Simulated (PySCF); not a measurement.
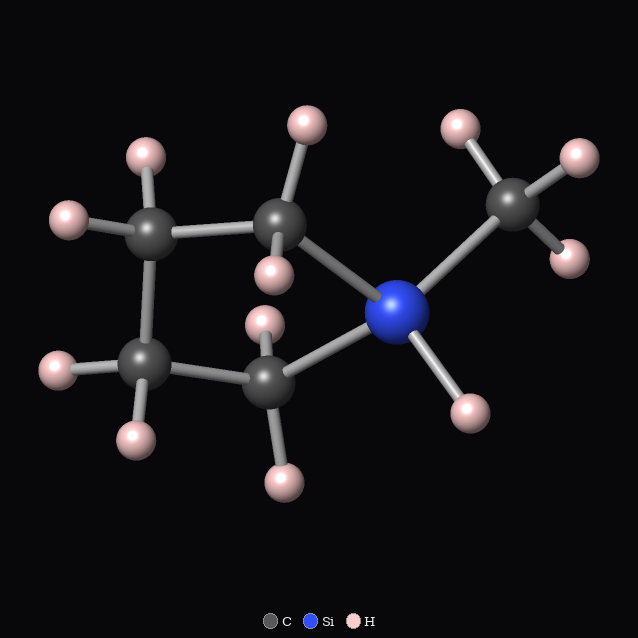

Source: calculation with PySCF.

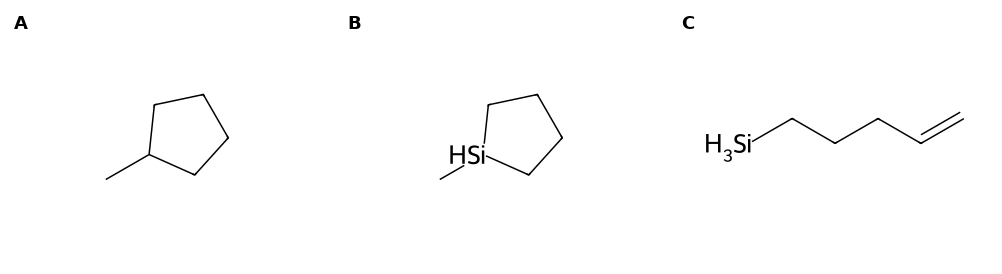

### Which structural formula matches the 3D model?

B, `C[SiH]1CCCC1`.

Time and hardware: 3 timed runs behind this (inputs of 18 atoms) took 46 s to 2.6 min of wall time each, on 1 to 2 threads of Intel Xeon Platinum 8488C. The hosts were shared with other jobs.
